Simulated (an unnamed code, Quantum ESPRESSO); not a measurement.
# 2H-WTe2, layer by layer, part 7 of 9

Wanted: polarisability and band edges of 2H-WTe2, layer by layer.

Quantum ESPRESSO 7.5; plane-wave DFT, PBE, GBRV ultrasoft pseudopotentials; geometry by the unnamed code with PAW datasets.

So far. Step 13 (Electrostatic potential, 2 layers): The slope in the vacuum is 0.100 eV/Å for an applied 0.10 V/Å, as it should be. Step 14 (Bands along a path, 2 layers: no field): Along this path the valence top lies at K and the conduction bottom between K and Γ. The valence levels at K and Γ lie only 0.01 eV apart, so strain, functional or spin-orbit coupling can change their order; in real monolayers of this family spin-orbit coupling lifts K.

**16. Geometry from the unnamed code, 3 layers**

Level of this step: plane-wave DFT, PBE-D3(BJ), unnamed-code PAW (unnamed code).

System of this step: 2H-WTe2, 3 layers, AA' stacking. The cell holds 9 atoms: 6 Te and 3 W. Its edges and angles: a = 3.550 Å, b = 3.550 Å, c = 35.551 Å, α = 90.0°, β = 90.0°, γ = 120.0°. It derives from WTe2. Vacuum lies along c.

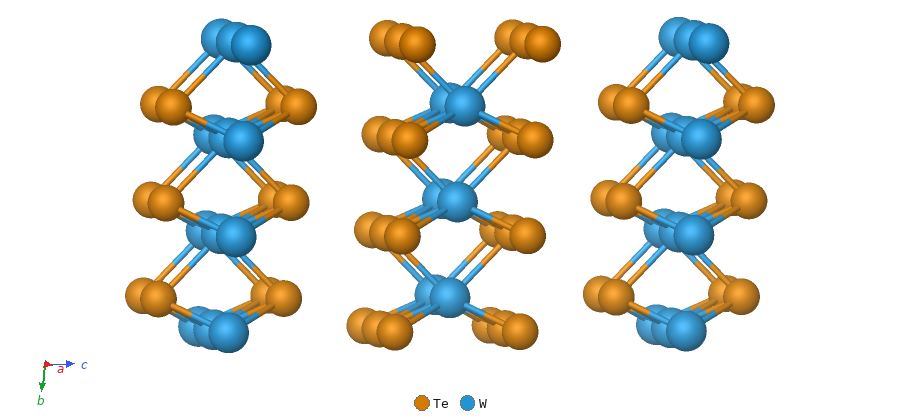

The cell of this step (tellurium orange, tungsten blue). Bonds to atoms that aren't drawn are left out. 2×3×1 cells are drawn. Some periodic images of atoms are drawn too.

File input.yaml:

```yaml
crystal:
  lattice:
    - [3.55, 0.0, 0.0]
    - [-1.775, 3.0743901834, 0.0]
    - [0.0, 0.0, 35.5508955313]
  atoms:
    - { symbol: Te, position: [0.3333333333, 0.6666666667, 0.2390938364] }
    - { symbol: W, position: [0.0, 0.0, 0.2951210023] }
    - { symbol: Te, position: [0.3333333333, 0.6666666667, 0.3511481682] }
    - { symbol: Te, position: [0.0, 0.0, 0.4439728341] }
    - { symbol: W, position: [0.3333333333, 0.6666666667, 0.5] }
    - { symbol: Te, position: [0.0, 0.0, 0.5560271659] }
    - { symbol: Te, position: [0.3333333333, 0.6666666667, 0.6488518318] }
    - { symbol: W, position: [0.0, 0.0, 0.7048789977] }
    - { symbol: Te, position: [0.3333333333, 0.6666666667, 0.7609061636] }
kpoints:
  mp_grid: { grid: [12, 12, 1] }
hamiltonian:
  xc: pbe
  dispersion: d3bj
scf:
  occupations: { method: fermi_dirac, width: 0.05 }
  convergence: { dr2_threshold: 1.0e-08 }
efield:
  axis: 3
  dipole_correction: true
  ramp_position: 0.97
  ramp_width: 0.04
relax:
  f_tol: 0.01
  cell: { fix: [c, alpha, beta] }
output:
  write_potential: true
  write_density: true
  volumetric_format: npy
```

On the command line:

```bash
$ dft run input.yaml --threads 4 --pin off --max-ram 16384MiB --backend cpu --events-out ev --progress --plain --runs-dir out
```

Numbers of over 12 decimals in the logs are rounded to 6 here.

The log of the run:

```text
[...]
Crystal: 9 atoms, lattice volume = 388.006 Å³
Basis set: ecut = 420 eV, 7481 PW (Γ), exchange–correlation on 48×48×480 points (8 copies of the dense FFT grid, shifted against one another)
Bands: 83, of which v1, the nominal top of the filled ones, is band 69 counted from 1 (68 counted from 0)
Symmetry: 6 space group operations
k-points: 19 of 144 (time reversal used)
[...]
SCF iter   1: F=—  HF=-73037.757288 eV  |F-HF|=—  |Δ(HF+E_count)|=         —  Δρ=3.44e-3  dr2=1.20e-1  ethr=1.77e-3  p=0.000 e·Å  D=1.77e-4 V/Å  ΔV_dip=-0.01 eV  dr2_dipole=4.82e-6  V_vac-E_F(+/−)=4.29/4.30 eV  ⟨swp⟩=8.7  Hψ=6428  notcnv=0  defer=4
[...]
SCF iter  13: F=-73037.764109 eV  HF=-73037.764109 eV  |F-HF|=3.78e-10  |Δ(HF+E_count)|=   1.89e-9  Δρ=2.25e-7  dr2=3.71e-10  ethr=7.25e-12  p=-0.000 e·Å  D=-4.01e-7 V/Å  ΔV_dip=0.00 eV  dr2_dipole=4.12e-11  V_vac-E_F(+/−)=4.10/4.10 eV  ⟨swp⟩=7.0  Hψ=8854  notcnv=0
SCF 1 converged in 13 iterations: F = -73037.764109 eV  dr2 = 3.71e-10
[...]
relax step   1: F+E_penalty+E_count = -73037.76410933 eV  Δ(F+E_penalty+E_count) = +0.000e0 eV  max|allowed force component| = 2.107e0 eV/Å  Δτ_max = 0.0000 Å  P = -6.694 GPa  Ω = 388.006 Å³  fix = [c, alpha, beta]  reactions: c -10.599 GPa  (13 SCF iters, accepted)
Crystal: 9 atoms, lattice volume = 375.094 Å³
Basis set: ecut = 420 eV, 7301 PW (Γ), exchange–correlation on 48×48×480 points (8 copies of the dense FFT grid, shifted against one another)
[...]
SCF iter  11: F=-73038.954360 eV  HF=-73038.954360 eV  |F-HF|=4.58e-9  |Δ(HF+E_count)|=   1.38e-8  Δρ=8.96e-7  dr2=8.55e-9  ethr=7.25e-12  p=-0.000 e·Å  D=-1.01e-6 V/Å  ΔV_dip=0.00 eV  dr2_dipole=7.32e-10  V_vac-E_F(+/−)=4.13/4.13 eV  ⟨swp⟩=9.9  Hψ=9950  notcnv=0
SCF 2 converged in 11 iterations: F = -73038.954360 eV  dr2 = 8.55e-9
[...]
relax step   2: F+E_penalty+E_count = -73038.95435992 eV  Δ(F+E_penalty+E_count) = -1.190e0 eV  max|allowed force component| = 5.198e-1 eV/Å  Δτ_max = 0.1950 Å  P = +1.152 GPa  Ω = 375.094 Å³  energy of the carried Pulay correction = +1.557e-3 eV  fix = [c, alpha, beta]  reactions: c +1.310 GPa  (11 SCF iters, accepted)
Crystal: 9 atoms, lattice volume = 375.943 Å³
Basis set: ecut = 420 eV, 7325 PW (Γ), exchange–correlation on 48×48×480 points (8 copies of the dense FFT grid, shifted against one another)
[...]
SCF iter  12: F=-73039.044550 eV  HF=-73039.044550 eV  |F-HF|=5.24e-10  |Δ(HF+E_count)|=   1.34e-9  Δρ=2.98e-7  dr2=1.73e-9  ethr=7.25e-12  p=-0.000 e·Å  D=-6.09e-8 V/Å  ΔV_dip=0.00 eV  dr2_dipole=1.34e-10  V_vac-E_F(+/−)=4.11/4.11 eV  ⟨swp⟩=7.2  Hψ=9398  notcnv=0
SCF 3 converged in 12 iterations: F = -73039.044550 eV  dr2 = 1.73e-9
relax step   3: F+E_penalty+E_count = -73039.04455013 eV  Δ(F+E_penalty+E_count) = -9.019e-2 eV  max|allowed force component| = 1.578e-1 eV/Å  Δτ_max = 0.1928 Å  P = -0.516 GPa  Ω = 375.943 Å³  energy of the carried Pulay correction = +1.453e-3 eV  fix = [c, alpha, beta]  reactions: c -1.283 GPa  (12 SCF iters, accepted)
[...]
relax step   4: F+E_penalty+E_count = -73039.07839930 eV  Δ(F+E_penalty+E_count) = -3.385e-2 eV  max|allowed force component| = 6.041e-2 eV/Å  Δτ_max = 0.1946 Å  P = -0.199 GPa  Ω = 377.531 Å³  energy of the carried Pulay correction = +1.259e-3 eV  fix = [c, alpha, beta]  reactions: c -0.428 GPa  (12 SCF iters, accepted)
[...]
relax step   5: F+E_penalty+E_count = -73039.08110719 eV  Δ(F+E_penalty+E_count) = -2.708e-3 eV  max|allowed force component| = 2.232e-2 eV/Å  Δτ_max = 0.1056 Å  P = +0.069 GPa  Ω = 377.272 Å³  energy of the carried Pulay correction = +1.291e-3 eV  fix = [c, alpha, beta]  reactions: c +0.062 GPa  (11 SCF iters, accepted)
[...]
relax step   6: F+E_penalty+E_count = -73039.08187174 eV  Δ(F+E_penalty+E_count) = -7.645e-4 eV  max|allowed force component| = 1.848e-2 eV/Å  Δτ_max = 0.0386 Å  P = +0.011 GPa  Ω = 377.938 Å³  energy of the carried Pulay correction = +1.209e-3 eV  fix = [c, alpha, beta]  reactions: c +0.024 GPa  (10 SCF iters, accepted)
[...]
relax step   7: F+E_penalty+E_count = -73039.08195740 eV  Δ(F+E_penalty+E_count) = -8.566e-5 eV  max|allowed force component| = 7.576e-3 eV/Å  Δτ_max = 0.0072 Å  P = -0.014 GPa  Ω = 377.758 Å³  energy of the carried Pulay correction = +1.231e-3 eV  fix = [c, alpha, beta]  reactions: c -0.036 GPa  (8 SCF iters, accepted)
[...]
SCF iter   4: F=-73039.080622 eV  HF=-73039.080622 eV  |F-HF|=7.20e-9  |Δ(HF+E_count)|=   1.22e-9  Δρ=1.23e-6  dr2=8.73e-9  ethr=7.25e-12  p=0.000 e·Å  D=3.48e-6 V/Å  ΔV_dip=-0.00 eV  dr2_dipole=5.99e-10  V_vac-E_F(+/−)=4.11/4.11 eV  ⟨swp⟩=13.4  Hψ=11009  notcnv=0
SCF 8 converged in 4 iterations: F = -73039.080622 eV  dr2 = 8.73e-9
relax step   8: F+E_penalty+E_count = -73039.08062175 eV  Δ(F+E_penalty+E_count) = +1.336e-3 eV  max|allowed force component| = 7.519e-3 eV/Å  Δτ_max = 0.0000 Å  P = -0.012 GPa  Ω = 377.758 Å³  fix = [c, alpha, beta]  reactions: c -0.034 GPa  stress off target by 1.53e-3 GPa on what of the cell is left free  SCF on the basis re-selected at this cell (its energy is not comparable with the rows above)  (4 SCF iters)
[...]
WARN: The output density's exchange-correlation potential varies sharply where the density is thin. Do not read a vacuum level from v_tot or v_xc, or from such a field of the output density. On a cell that repeats whose density bears no net charge and no dipole along the vacuum's axis use v_es (v_loc + v_h of the components); under efield.dipole_correction with no amplitude use v_es + v_field, which holds any externa [...]
dispersion: the relaxed geometry stands within reach of a switch of an atom's C6, across which e_disp changes (each atom's share, over what another start of this relaxation can change, counted as every distance, over a cell that relax.cell.fix or crystal.periodic holds in part: site 1 (W), some 0.14 eV, crossed with farther neighbours; site 4 (W), some 0.16 eV, crossed with farther neighbours; site 7 (W), some 0.14 eV, crossed with farther neighbours; some 0.44 eV in sum): a start on the other side of the switch can end at another minimum, lower or higher, and the walk did not compare the two: [rest of the remark cut]
SCF converged after 4 iterations
Free energy (F): -73039.080622 eV
[...]
Internal energy: -73039.080611 eV  (E = F + TS)
E sigma→0 (E₀):  -73039.080616 eV
Entropy (-TS):   -0.000011 eV (-0.001 meV/atom)
Fermi energy:    6.305731 eV
Dipole field:    D = -0.000020 V/Å  (p = -0.000043 e·Å, saw-weighted, corrected)
Work function:   Φ+ = 4.1111 eV   Φ− = 4.1104 eV
[...]
--- Forces (eV/Å), atoms counted from 1 ---
  atom   1  Te    -0.00000000    -0.00000000     0.00539917
  atom   2  W      0.00000000     0.00000000    -0.00048509
  atom   3  Te    -0.00000000    -0.00000000    -0.00550468
  atom   4  Te     0.00000000     0.00000000     0.00736151
  atom   5  W      0.00000000    -0.00000000    -0.00002643
  atom   6  Te     0.00000000     0.00000000    -0.00751851
  atom   7  Te    -0.00000000    -0.00000000     0.00566286
  atom   8  W      0.00000000     0.00000000     0.00055227
  atom   9  Te     0.00000000    -0.00000000    -0.00543261
  max |Σ_I F_I| component: 8.49e-6 eV/Å
--- Stress (GPa, compression-positive) ---
       -0.001532       0.000000      -0.000000
        0.000000      -0.001532       0.000000
       -0.000000       0.000000      -0.033699
  P = ⅓ Tr σ = -0.0123 GPa (-0.123 kbar)
--- Band table (eV; the first three rows and the last of 19) ---
  k-point 0: bands = [... 65 lower, 4.9566, 4.9566, 5.7220, 5.8616, 8.8566, 8.8566, 8.9069, 8.9069, ... 10 higher]
  k-point 1: bands = [... 65 lower, 4.9715, 4.9988, 5.7245, 5.7642, 8.5387, 8.5634, 8.6170, 8.6410, ... 10 higher]
  k-point 2: bands = [... 65 lower, 4.8883, 4.9554, 5.3823, 5.4123, 7.7524, 7.8642, 8.0194, 8.1660, ... 10 higher]
  k-point 18: bands = [... 65 lower, 3.8721, 5.5974, 5.7317, 5.8707, 6.9831, 6.9938, 6.9940, 7.2451, ... 10 higher]
--- Relaxed structure (7 steps of the walk, 7 accepted, 1 SCFs on fresh bases) ---
[...]
cell:  # Å, volume = 377.7583 Å³
    - [3.502809, 0, 0]
    - [-1.751404, 3.033521, 0]
    - [0, 0, 35.5508955313]
  atoms:
    - { symbol: Te, position: [0.333333, 0.666667, 0.255425] }
    - { symbol: W, position: [4.317362649021418e-18, -2.1701890401338466e-17, 0.306771] }
    - { symbol: Te, position: [0.333333, 0.666667, 0.358159] }
[...]
- { symbol: W, position: [0.333333, 0.666667, 0.500002] }
[...]
- { symbol: Te, position: [0.333333, 0.666667, 0.641839] }
    - { symbol: W, position: [-4.318292516880087e-18, -2.1701890401338482e-17, 0.693227] }
    - { symbol: Te, position: [0.333333, 0.666667, 0.744573] }
```

Wall time 2.7 min (4 threads of Arm Neoverse V1, shared host); peak memory 1.2 GiB.

Relaxation path:

| step | energy less that of the first step (eV) | largest force component (eV/Å) | pressure (GPa) | volume (Å³) |
| --- | --- | --- | --- | --- |
| 1 | 0.0000 | 2.1067 | -6.69 | 388.01 |
| 2 | -1.1903 | 0.5198 | 1.15 | 375.09 |
| 3 | -1.2804 | 0.1578 | -0.52 | 375.94 |
| 4 | -1.3143 | 0.0604 | -0.20 | 377.53 |
| 5 | -1.3170 | 0.0223 | 0.07 | 377.27 |
| 6 | -1.3178 | 0.0185 | 0.01 | 377.94 |
| 7 | -1.3178 | 0.0076 | -0.01 | 377.76 |
| 8* | -1.3165 | 0.0075 | -0.01 | 377.76 |

Relaxation steps marked * repeat the geometry before them on a plane-wave basis chosen anew for their cell, so energy and pressure can jump there.

Forces are held to the 6 operations that the run works with; a distortion that breaks them can't arise in this run.

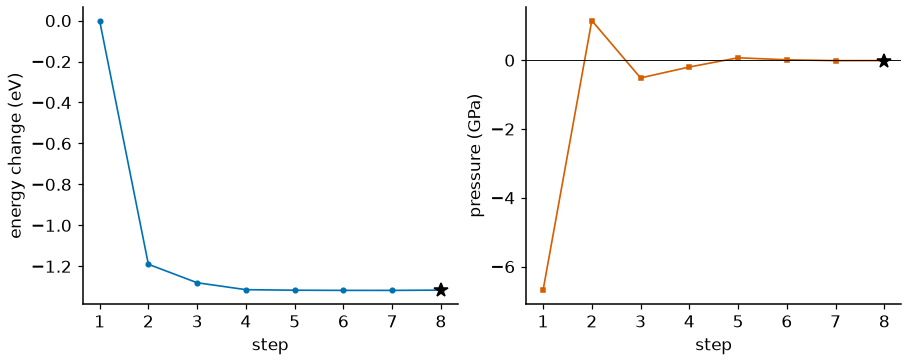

Energy and pressure along the relaxation. Stars mark steps on a basis chosen anew.

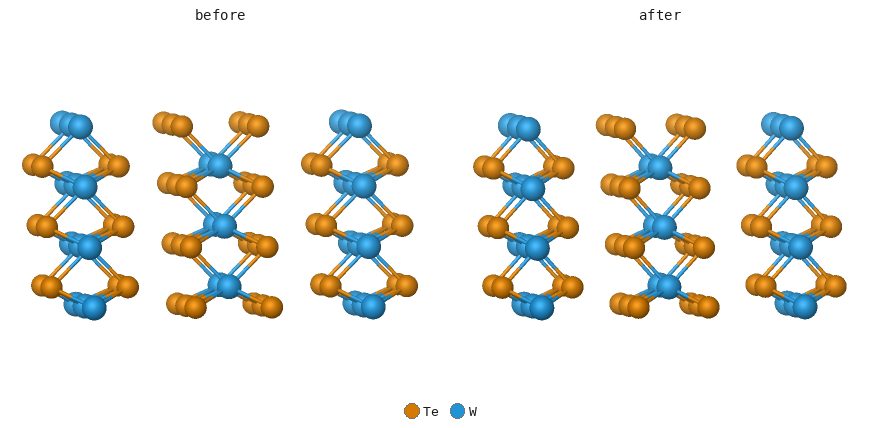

The structure before and after the relaxation, drawn at the same scale. Bonds to atoms that aren't drawn are left out.

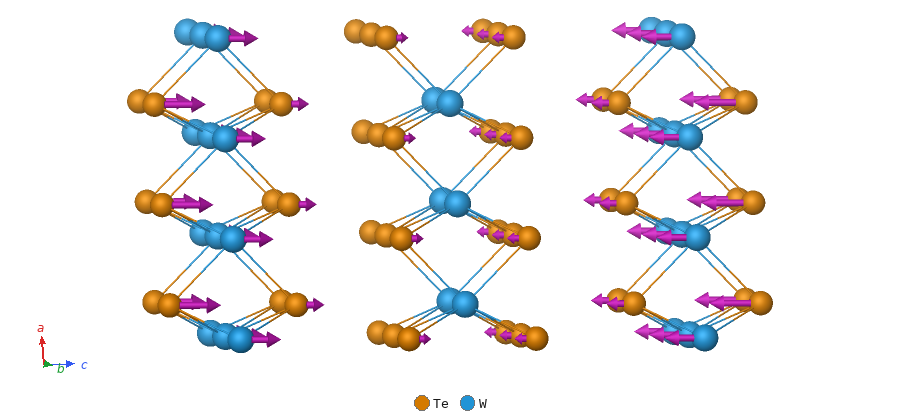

Displacements in the relaxation, exaggerated, measured against the changing cell; the longest in the cell stands for 0.58 Å. Bonds to atoms that aren't drawn are left out. 3×2×1 cells are drawn. Some periodic images of atoms are drawn too.

| cell as run | before | after | change |
| --- | --- | --- | --- |
| a (Å) | 3.550 | 3.503 | -1.3 % |
| b (Å) | 3.550 | 3.503 | -1.3 % |

The atoms that moved most (Å, along periodic axes as changes of fractional coordinates times the final cell, across vacuum about the mean position):

| atom | dx | dy | dz | length |
| --- | --- | --- | --- | --- |
| Te9 | 0.000 | 0.000 | -0.581 | 0.581 |
| Te1 | 0.000 | 0.000 | 0.581 | 0.581 |
| W8 | 0.000 | 0.000 | -0.414 | 0.414 |
| W2 | 0.000 | 0.000 | 0.414 | 0.414 |
| Te7 | 0.000 | 0.000 | -0.249 | 0.249 |
| Te3 | 0.000 | 0.000 | 0.249 | 0.249 |
| Te4 | 0.000 | 0.000 | 0.167 | 0.167 |
| Te6 | 0.000 | 0.000 | -0.167 | 0.167 |

The relaxed structure:

```cif
data_structure
_symmetry_space_group_name_H-M 'P 1'
_symmetry_Int_Tables_number 1
_cell_length_a 3.5028
_cell_length_b 3.5028
_cell_length_c 35.5509
_cell_angle_alpha 90.000
_cell_angle_beta 90.000
_cell_angle_gamma 120.000
_cell_volume 377.76
loop_
_atom_site_label
_atom_site_type_symbol
_atom_site_fract_x
_atom_site_fract_y
_atom_site_fract_z
_atom_site_occupancy
Te1 Te 0.33333 0.66667 0.25542 1
W2 W 0.00000 0.00000 0.30677 1
Te3 Te 0.33333 0.66667 0.35816 1
Te4 Te 0.00000 0.00000 0.44867 1
W5 W 0.33333 0.66667 0.50000 1
Te6 Te 0.00000 0.00000 0.55134 1
Te7 Te 0.33333 0.66667 0.64184 1
W8 W 0.00000 0.00000 0.69323 1
Te9 Te 0.33333 0.66667 0.74457 1
```

Read from the output:

- free energy: -73039.0806 eV
- Fermi energy: 6.306 eV
- gap by band count: 0.9375 eV
- dipole along the normal: -4.27e-5 e·Å
- vacuum level at the upper face over a Fermi level inside the gap: 4.111 eV
- vacuum level at the lower face over a Fermi level inside the gap: 4.110 eV

**17. Ground state, 3 layers: no field**

Level of this step: plane-wave DFT, PBE, GBRV ultrasoft pseudopotentials (Quantum ESPRESSO 7.5).

File n3.f0.in:

```
&control
  prefix = 'n3.f0'
  outdir = './out'
  pseudo_dir = './pseudo'
  calculation = 'scf'
  tprnfor = .true.
  tefield = .true.
  dipfield = .true.
/
&system
  ibrav = 0
  nat = 9
  ntyp = 2
  ecutwfc = 40
  ecutrho = 200
  occupations = 'smearing'
  smearing = 'fd'
  degauss = 0.004
  edir = 3
  emaxpos = 0.97
  eopreg = 0.04
  eamp = 0.0
  nbnd = 43
/
&electrons
  conv_thr = 1e-09
  mixing_beta = 0.4
  electron_maxstep = 120
  mixing_mode = 'plain'
/
ATOMIC_SPECIES
  Te  127.6000  te_pbe_v1.uspp.F.UPF
  W   183.8400  w_pbe_v1.2.uspp.F.UPF
CELL_PARAMETERS angstrom
  3.50280884306835 -0.00000000000000 -0.00000000000000
  -1.75140442153417 3.03352144269797 -0.00000000000000
  -0.00000000000000 -0.00000000000000 35.55089553130000
ATOMIC_POSITIONS crystal
  Te  0.333333333333 0.666666666667 0.255424633085
  W   0.000000000000 -0.000000000000 0.306770504368
  Te  0.333333333333 0.666666666667 0.358158565065
  Te  0.000000000000 -0.000000000000 0.448668026801
  W   0.333333333333 0.666666666667 0.500002495756
  Te  -0.000000000000 -0.000000000000 0.551336971738
  Te  0.333333333333 0.666666666667 0.641838915650
  W   -0.000000000000 -0.000000000000 0.693226986578
  Te  0.333333333333 0.666666666667 0.744572900961
K_POINTS automatic
  12 12 1 0 0 0
```

On the command line:

```bash
$ OMP_NUM_THREADS=1 mpirun -n 4 pw.x -nk 4 -in n3.f0.in > n3.f0.out
```

The log of the run:

```text
[banner, memory and clock lines left out]
Program PWSCF v.7.5 starts
[...]
number of electrons       =        78.00
     number of Kohn-Sham states=           43
     kinetic-energy cutoff     =      40.0000  Ry
     charge density cutoff     =     200.0000  Ry
[...]
number of k points=    74  Fermi-Dirac smearing, width (Ry)=  0.0040
[...]
Dense  grid:   121593 G-vectors     FFT dimensions: (  30,  30, 320)
[...]
negative rho (up, down):  1.933E-01 0.000E+00
[...]
Starting wfcs are   63 randomized atomic wfcs
[...]
negative rho (up, down):  1.970E-01 0.000E+00
[...]
estimated scf accuracy    <       0.48326741 Ry
[...]
negative rho (up, down):  1.971E-01 0.000E+00
[...]
estimated scf accuracy    <       0.89237253 Ry
[...]
negative rho (up, down):  2.001E-01 0.000E+00
[...]
estimated scf accuracy    <       0.04961052 Ry
[...]
negative rho (up, down):  2.014E-01 0.000E+00
[...]
estimated scf accuracy    <       0.39331237 Ry
[...]
negative rho (up, down):  2.014E-01 0.000E+00
[...]
estimated scf accuracy    <       0.14015580 Ry
[...]
negative rho (up, down):  2.014E-01 0.000E+00
[...]
estimated scf accuracy    <       0.09443389 Ry
[...]
negative rho (up, down):  2.017E-01 0.000E+00
[...]
estimated scf accuracy    <       0.05173598 Ry
[...]
negative rho (up, down):  2.018E-01 0.000E+00
[...]
estimated scf accuracy    <       0.01776400 Ry
[...]
negative rho (up, down):  2.019E-01 0.000E+00
[...]
estimated scf accuracy    <       0.01190111 Ry
[...]
negative rho (up, down):  2.021E-01 0.000E+00
[...]
estimated scf accuracy    <       0.00664167 Ry
[...]
negative rho (up, down):  2.022E-01 0.000E+00
[...]
estimated scf accuracy    <       0.00032751 Ry
[...]
negative rho (up, down):  2.022E-01 0.000E+00
[...]
estimated scf accuracy    <       0.00144512 Ry
[...]
negative rho (up, down):  2.022E-01 0.000E+00
[...]
estimated scf accuracy    <       0.00077973 Ry
[...]
negative rho (up, down):  2.022E-01 0.000E+00
[...]
estimated scf accuracy    <       0.00017025 Ry
[...]
negative rho (up, down):  2.022E-01 0.000E+00
[...]
estimated scf accuracy    <       0.00010989 Ry
[...]
negative rho (up, down):  2.022E-01 0.000E+00
[...]
estimated scf accuracy    <       0.00000187 Ry
[...]
negative rho (up, down):  2.022E-01 0.000E+00
[...]
estimated scf accuracy    <       0.00000542 Ry
[...]
negative rho (up, down):  2.022E-01 0.000E+00
[...]
estimated scf accuracy    <       0.00000180 Ry
[...]
negative rho (up, down):  2.022E-01 0.000E+00
[...]
estimated scf accuracy    <       0.00000098 Ry
[...]
negative rho (up, down):  2.022E-01 0.000E+00
[...]
estimated scf accuracy    <       0.00000020 Ry
[...]
negative rho (up, down):  2.022E-01 0.000E+00
[...]
estimated scf accuracy    <       0.00000025 Ry
[...]
negative rho (up, down):  2.022E-01 0.000E+00
[...]
Total length         64.4942 bohr
[...]
estimated scf accuracy    <       0.00000006 Ry
[...]
negative rho (up, down):  2.022E-01 0.000E+00
[...]
Computed dipole along edir(3) :
        Dipole               -0.0000 Ry au,         -0.0001 Debye
        Dipole field         -0.0000 Ry au,
        Potential amp.        0.0000 Ry
        Total length         64.4942 bohr
[...]
the Fermi energy is     4.8732 ev
!    total energy              =    -636.41188085 Ry
     estimated scf accuracy    <          3.0E-10 Ry
     smearing contrib. (-TS)   =      -0.00000269 Ry
     internal energy E=F+TS    =    -636.41187816 Ry
[...]
one-electron contribution =   -4567.11953675 Ry
     hartree contribution      =    2295.92968503 Ry
     xc contribution           =    -210.72607771 Ry
     ewald contribution        =    1845.50405127 Ry
     electric field correction =       0.00000000 Ry
     convergence has been achieved in  23 iterations
     negative rho (up, down):  2.022E-01 0.000E+00
[...]
Total force =     0.019882     Total SCF correction =     0.000069
[...]
```

Read from the output:

```
free energy                          : -8658.8248 eV
Fermi energy                         : 4.873 eV
dipole along the normal              : -2.08e-5 e·Å
valence top, on the run's zero       : 4.468 eV
conduction bottom, on the run's zero : 5.355 eV
gap by band count                    : 0.8867 eV
```

**18. Potential by pp.x, 3 layers**

File n3.f0.pot.in:

```
&inputpp
  prefix = 'n3.f0'
  outdir = './out'
  filplot = 'n3.f0.pot.dat'
  plot_num = 11
/
```

On the command line:

```bash
$ OMP_NUM_THREADS=1 mpirun -n 4 pp.x -in n3.f0.pot.in > n3.f0.pot.out
```

This step gave:

```
slope of the potential above                                          : 1.20e-4 eV/Å
upper vacuum line continued to the top atoms, over the valence top    : 4.495 eV
slope of the potential below                                          : -9.15e-5 eV/Å
lower vacuum line continued to the bottom atoms, over the valence top : 4.495 eV
vacuum level at the upper face over the valence top of the mesh       : 4.496 eV
vacuum level at the lower face over the valence top of the mesh       : 4.496 eV
```

(Part 7 of 9 ends here.)

[Logs are printed without paths, hosts, clocks, repeated set-up lines and the standing remarks that a program may print on its own settings, such as how far it seeks lower states.]

[Hosts, paths, dates, database ids (printed as entryN), source tags and the programs' standing remarks are cut or masked in the printed files.]

[Maps of the electrostatic potential energy from the unnamed code leave out the sawtooth potential of an applied field or a dipole correction, so their vacuum need not be flat; planar profiles and work functions include it.]
